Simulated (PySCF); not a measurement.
**Run report: Si$_{2}$N$_{2}$H$_{8}$, geometry relaxation**

Si$_{2}$N$_{2}$H$_{8}$, SMILES N[SiH2]N[SiH3], computed with PBE0-D3(BJ)/def2-SVP geometry optimisation, gas phase (PySCF 2.14.0).

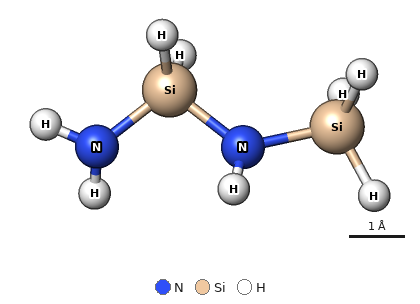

Figure 1. The structure as given in the input (ball-and-stick view, seen on its broad side). Bond lengths as drawn: H–N 0.98 to 1.03 Å, H–Si 1.44 to 1.47 Å and N–Si 1.70 to 1.78 Å.

Input file
```
{"job": {"xc": "PBE0", "basis": "def2-SVP", "d3": "d3bj", "grid": 1, "shake": 0.01, "kind": "geom"}, "charge": 0, "multiplicity": 1}
N     -2.188510    -0.191390    -0.708040
Si    -0.990840     0.006560     0.488900
N      0.474060    -0.138210    -0.404760
Si     2.140050     0.087740     0.174830
H     -3.168700    -0.197870    -0.412270
H     -2.145080     0.408280    -1.543660
H     -0.898390     1.298520     1.186770
H     -1.216650    -1.074810     1.433150
H      0.408960    -0.692480    -1.208780
H      2.504430    -0.953510     1.149100
H      2.153990     1.389870     0.838720
H      2.966370     0.029030    -1.003000
```

The first line tells a small driver script what to run in PySCF; the rest is the geometry in Å.

Hardware: 1 CPU thread, shared host.

Run as:
```bash
OMP_NUM_THREADS=1 python <driver script> task.json out
```

Output
```
step   0  E = -692.71605765  max force = 0.040643
step   1  E = -692.72457803  max force = 0.006364
step   2  E = -692.72513430  max force = 0.002696
step   3  E = -692.72576422  max force = 0.004199
step   4  E = -692.72623892  max force = 0.005785
step   5  E = -692.72657540  max force = 0.003349
step   6  E = -692.72673582  max force = 0.000969
step   7  E = -692.72676352  max force = 0.000894
step   8  E = -692.72677820  max force = 0.000449
optimisation converged
```

Trajectory as extended XYZ (Å, eV, eV/Å), 9 frames, from step=0 to step=8
```
12
Properties=species:S:1:pos:R:3:forces:R:3 step=0 energy=-18849.76405
N    -2.1885   -0.1914   -0.7080   -1.4081   0.5217  -0.9727
Si   -0.9908    0.0066    0.4889    0.5765   0.0868  -0.5686
N     0.4741   -0.1382   -0.4048    1.4550   1.1527   1.6468
Si    2.1401    0.0877    0.1748   -2.0899  -0.2101  -0.0658
H    -3.1687   -0.1979   -0.4123    0.3102  -0.2218  -0.0274
H    -2.1451    0.4083   -1.5437    0.1658  -0.2777   0.4759
H    -0.8984    1.2985    1.1868   -0.0240   0.4117   0.4270
H    -1.2167   -1.0748    1.4331   -0.2263  -0.4874   0.7649
H     0.4090   -0.6925   -1.2088   -0.2192  -1.2106  -1.5522
H     2.5044   -0.9535    1.1491    0.3703  -0.3001   0.3001
H     2.1540    1.3899    0.8387    0.2735   0.5441   0.3007
H     2.9664    0.0290   -1.0030    0.8163  -0.0093  -0.7286
12
Properties=species:S:1:pos:R:3:forces:R:3 step=1 energy=-18849.99590
N    -2.2651   -0.1773   -0.7334    0.2696   0.2787  -0.1618
Si   -1.0037   -0.0517    0.4496   -0.0649   0.0095   0.1798
N     0.5060   -0.1739   -0.4036    0.0864  -0.2108  -0.2781
Si    2.1317    0.1409    0.1577   -0.1075  -0.0578  -0.1313
H    -3.2150   -0.3045   -0.4080   -0.1122  -0.1100   0.0475
H    -2.2499    0.5271   -1.4704   -0.0553  -0.1159   0.0785
H    -0.9385    1.2253    1.2392    0.0747  -0.0130  -0.0311
H    -1.2590   -1.1419    1.4493   -0.0416   0.0017  -0.0733
H     0.4485   -0.7850   -1.2266    0.0411   0.1670   0.3273
H     2.6329   -0.8601    1.1547   -0.0021  -0.0052   0.0032
H     2.2014    1.4822    0.8088   -0.0386   0.0219  -0.0134
H     3.0492    0.0907   -1.0259   -0.0496   0.0340   0.0528
12
Properties=species:S:1:pos:R:3:forces:R:3 step=2 energy=-18850.01103
N    -2.2490   -0.1539   -0.7341    0.0310   0.1386   0.0310
Si   -0.9978   -0.0577    0.4601   -0.0612   0.0200   0.0299
N     0.5041   -0.1952   -0.4022    0.0218  -0.0968  -0.0567
Si    2.1199    0.1399    0.1513   -0.0008   0.0421  -0.0304
H    -3.2031   -0.3019   -0.4202    0.0240  -0.0760  -0.0161
H    -2.2345    0.5512   -1.4659   -0.0327  -0.0172  -0.0037
H    -0.8980    1.2109    1.2569    0.0516  -0.0108  -0.0069
H    -1.2785   -1.1559    1.4407   -0.0439  -0.0081  -0.0367
H     0.4465   -0.8141   -1.2103   -0.0007  -0.0115   0.0820
H     2.6344   -0.8398    1.1632    0.0086  -0.0023  -0.0033
H     2.1591    1.4933    0.7810   -0.0025   0.0062   0.0055
H     3.0353    0.0950   -1.0292    0.0050   0.0158   0.0054
12
Properties=species:S:1:pos:R:3:forces:R:3 step=3 energy=-18850.02818
N    -2.2303   -0.0988   -0.7373   -0.1547   0.0068   0.1701
Si   -1.0007   -0.0753    0.4789    0.0165   0.0497  -0.1426
N     0.5029   -0.2469   -0.3760   -0.0238   0.0251   0.2097
Si    2.1143    0.1445    0.1369    0.0305   0.1546   0.0815
H    -3.1885   -0.2959   -0.4600    0.1058  -0.0298  -0.0456
H    -2.2139    0.6167   -1.4548    0.0011   0.0617  -0.0589
H    -0.8360    1.1675    1.3013    0.0027   0.0007   0.0221
H    -1.3531   -1.1878    1.4150   -0.0293  -0.0206   0.0088
H     0.4433   -0.8922   -1.1530   -0.0230  -0.2159  -0.2018
H     2.6764   -0.7814    1.1744    0.0096  -0.0044  -0.0178
H     2.1101    1.5218    0.7176    0.0285  -0.0178   0.0178
H     3.0141    0.0997   -1.0517    0.0361  -0.0099  -0.0434
12
Properties=species:S:1:pos:R:3:forces:R:3 step=4 energy=-18850.04109
N    -2.2192   -0.0325   -0.7310   -0.2180  -0.0390   0.1630
Si   -0.9964   -0.0976    0.4860    0.0358   0.0297  -0.2328
N     0.5069   -0.3180   -0.3602   -0.0652   0.0503   0.2975
Si    2.1036    0.1555    0.1252    0.0627   0.1568   0.0642
H    -3.1744   -0.2824   -0.4904    0.1052   0.0086  -0.0332
H    -2.2055    0.7004   -1.4294    0.0225   0.0692  -0.0588
H    -0.7601    1.1108    1.3397   -0.0275   0.0106   0.0250
H    -1.4253   -1.2180    1.3783    0.0047  -0.0247   0.0371
H     0.4527   -1.0018   -1.1033    0.0004  -0.2098  -0.2171
H     2.7136   -0.7056    1.1908    0.0087  -0.0063  -0.0165
H     2.0447    1.5533    0.6529    0.0265  -0.0281   0.0188
H     2.9981    0.1080   -1.0673    0.0441  -0.0173  -0.0472
12
Properties=species:S:1:pos:R:3:forces:R:3 step=5 energy=-18850.05025
N    -2.2204    0.0169   -0.7287   -0.1333  -0.0163   0.0801
Si   -1.0021   -0.1165    0.4847    0.0582   0.0311  -0.1483
N     0.5152   -0.3720   -0.3274   -0.0781  -0.0246   0.1722
Si    2.1056    0.1683    0.1168    0.0188   0.0932   0.0328
H    -3.1701   -0.2741   -0.5220    0.0567   0.0132  -0.0065
H    -2.2074    0.7672   -1.4089    0.0260   0.0341  -0.0279
H    -0.7344    1.0658    1.3654   -0.0400   0.0178   0.0112
H    -1.4829   -1.2412    1.3464    0.0281  -0.0189   0.0240
H     0.4734   -1.0883   -1.0447    0.0291  -0.0968  -0.1174
H     2.7621   -0.6424    1.1940    0.0041  -0.0077  -0.0123
H     2.0149    1.5774    0.6054    0.0126  -0.0131   0.0152
H     2.9844    0.1112   -1.0895    0.0179  -0.0119  -0.0230
12
Properties=species:S:1:pos:R:3:forces:R:3 step=6 energy=-18850.05462
N    -2.2283    0.0443   -0.7238   -0.0089   0.0236  -0.0057
Si   -0.9990   -0.1283    0.4722    0.0047  -0.0012  -0.0397
N     0.5235   -0.4127   -0.3183   -0.0375  -0.0498   0.0408
Si    2.1016    0.1780    0.1166    0.0140   0.0035  -0.0299
H    -3.1723   -0.2641   -0.5257   -0.0117  -0.0016   0.0056
H    -2.2177    0.8047   -1.3941    0.0125  -0.0116   0.0095
H    -0.7223    1.0466    1.3612   -0.0100   0.0055  -0.0096
H    -1.4918   -1.2538    1.3283    0.0174  -0.0029   0.0013
H     0.5003   -1.1477   -1.0230    0.0260   0.0385   0.0215
H     2.7816   -0.6071    1.1979    0.0007  -0.0054  -0.0028
H     1.9822    1.5884    0.5924   -0.0070  -0.0029   0.0043
H     2.9806    0.1238   -1.0924   -0.0003   0.0045   0.0048
12
Properties=species:S:1:pos:R:3:forces:R:3 step=7 energy=-18850.05537
N    -2.2299    0.0503   -0.7261    0.0124   0.0019  -0.0135
Si   -1.0030   -0.1321    0.4703    0.0037   0.0154   0.0167
N     0.5260   -0.4236   -0.3030   -0.0028  -0.0460  -0.0102
Si    2.1038    0.1810    0.1159   -0.0079  -0.0037  -0.0134
H    -3.1736   -0.2629   -0.5350   -0.0107   0.0000   0.0016
H    -2.2157    0.8125   -1.3939    0.0041  -0.0075   0.0055
H    -0.7314    1.0444    1.3588   -0.0012   0.0032  -0.0062
H    -1.4984   -1.2576    1.3250    0.0045   0.0007  -0.0071
H     0.5111   -1.1628   -1.0035    0.0086   0.0297   0.0202
H     2.7988   -0.5984    1.1917    0.0006  -0.0036  -0.0027
H     1.9771    1.5906    0.5912   -0.0054   0.0027   0.0034
H     2.9737    0.1305   -1.1001   -0.0060   0.0071   0.0056
12
Properties=species:S:1:pos:R:3:forces:R:3 step=8 energy=-18850.05577
N    -2.2274    0.0533   -0.7277    0.0106  -0.0120  -0.0122
Si   -1.0033   -0.1345    0.4704   -0.0049   0.0147   0.0231
N     0.5272   -0.4361   -0.2947    0.0169  -0.0194  -0.0106
Si    2.1013    0.1832    0.1159   -0.0062  -0.0038  -0.0058
H    -3.1719   -0.2604   -0.5414   -0.0073   0.0032  -0.0006
H    -2.2084    0.8144   -1.3962   -0.0002  -0.0019   0.0001
H    -0.7299    1.0446    1.3548    0.0022  -0.0013  -0.0025
H    -1.5038   -1.2570    1.3257   -0.0023   0.0017  -0.0045
H     0.5176   -1.1774   -0.9923   -0.0052   0.0114   0.0107
H     2.8097   -0.5926    1.1856    0.0015  -0.0018  -0.0024
H     1.9622    1.5902    0.5955   -0.0029   0.0011   0.0024
H     2.9653    0.1443   -1.1045   -0.0025   0.0080   0.0023
```

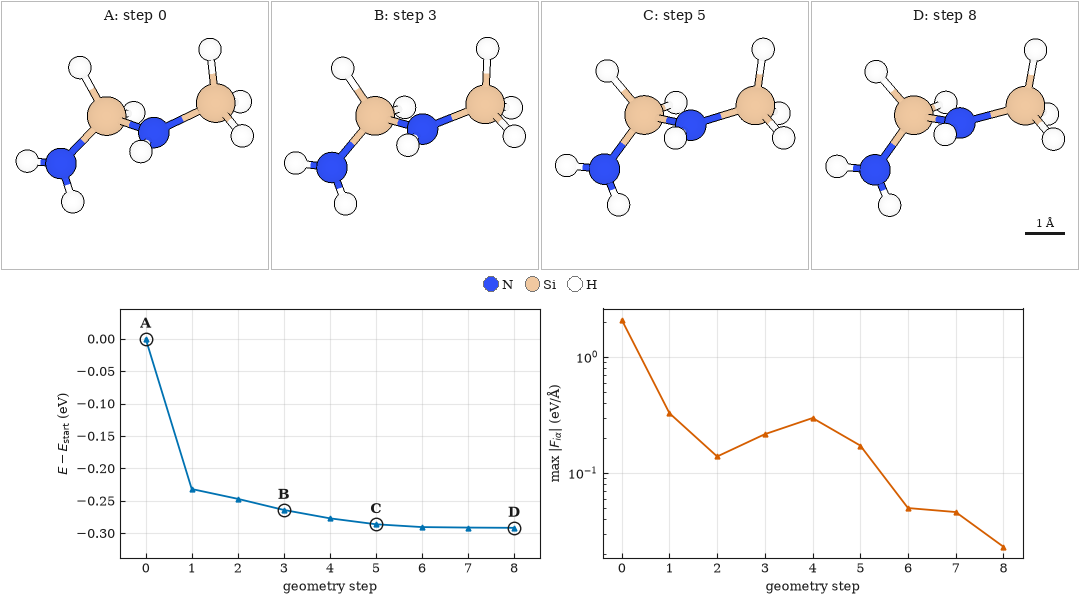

Figure 2. Frames of the relaxation (ball-and-stick view, seen at a tilt) above the curves, on which the letters mark them (steps are counted from 0).

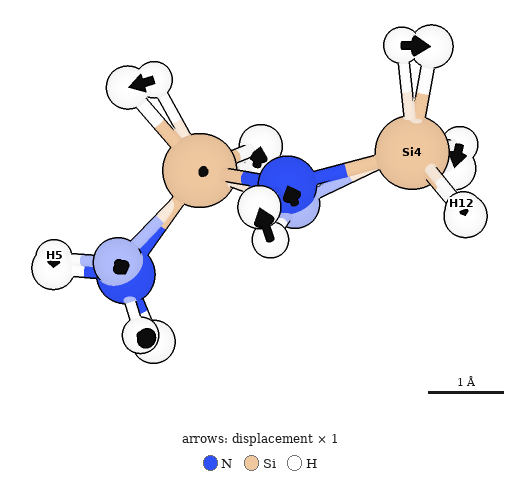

Figure 3. Start (faint) and end (solid) with the displacements as black arrows, at true length (ball-and-stick view, seen at a tilt). The two geometries are laid on each other by the best rigid fit. Over 8 geometry steps the energy falls by 0.292 eV. Largest force component: 2.1 eV/Å at the start, 0.023 eV/Å at the end. The largest move after the best rigid fit is that of H9, 0.56 Å. By element the largest moves are H 0.56 Å, N 0.34 Å, Si 0.12 Å. Among the contacts that change: Si4–H12 1.440 → 1.496 Å, Si2–H8 1.453 → 1.497 Å, N3–H9 0.979 → 1.018 Å, N3–Si4 1.778 → 1.741 Å. Among the angles that change: N1–Si2–N3 102.9° → 109.8°, H5–N1–H6 106.2° → 111.8°, H10–Si4–H12 111.7° → 107.2°. (Atoms are counted from 1 in the order of the input.)

Summary

```csv
quantity,value
outcome,converged
total energy,−692.726778 hartree
dipole moment,1.84 D
point group,C1
wall time,30 s
peak memory,0.43 GiB
```

Hardware: one thread of Arm Neoverse V2. The machine was shared with other jobs.
